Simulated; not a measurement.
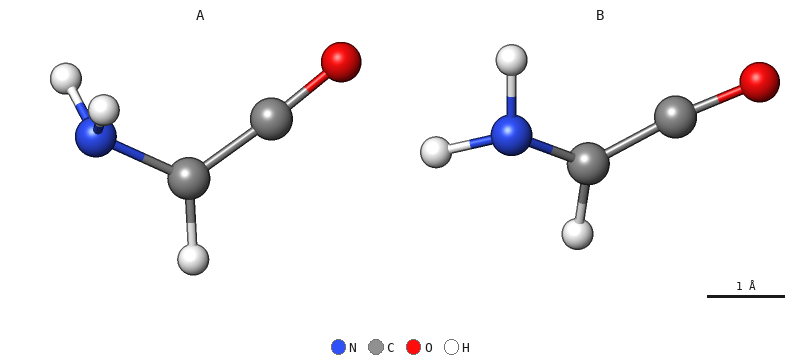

Two geometries of C2H3NO, drawn at one scale. One is the start of a relaxation, the other its converged end. The picture is a ball-and-stick view, seen at a tilt.

Method: RKS PBE-D4/def2-SVP. Set-up: no spin polarisation; force threshold 0.015 eV/Å; at most 40 steps.

Q: Which one is relaxed?

A: Structure A is the relaxed one. The run was meant to prepare an end point of a later path (inversion) calculation, from a guessed geometry; whether the relaxed structure still is that end point isn't judged here. Over 11 accepted moves (12 points after the start) the energy falls by 0.676 eV. The largest force component goes from 5.2 to 0.0042 eV/Å. The line search rejected the trial step at point 7 of the run, counted from 0. The largest move after the best rigid fit is that of an H atom, 1.10 Å. Largest moves by element: H 1.10 Å, O 0.42 Å, N 0.26 Å, C 0.20 Å. Some distances before and after: C–N 1.311 → 1.436 Å, H–N 1.079 → 1.027 Å, C–C 1.294 → 1.336 Å, H–N 1.047 → 1.026 Å. Bond angles that change, for instance: C–N–H 117.9° → 113.2°, N–C–H 117.0° → 121.0°, C–N–H 115.9° → 113.2°. Among other motions, groups turn about C–N by about 85°.

The PBE-D4/def2-SVP relaxation behind this (7 atoms in its input) took 13 s of wall time on one thread (processor not recorded). Command: `dft run input.yaml --threads 1 --pin off --max-ram 2048MiB --backend cpu --events-out ev --progress --plain --runs-dir out`. The program was a development build.
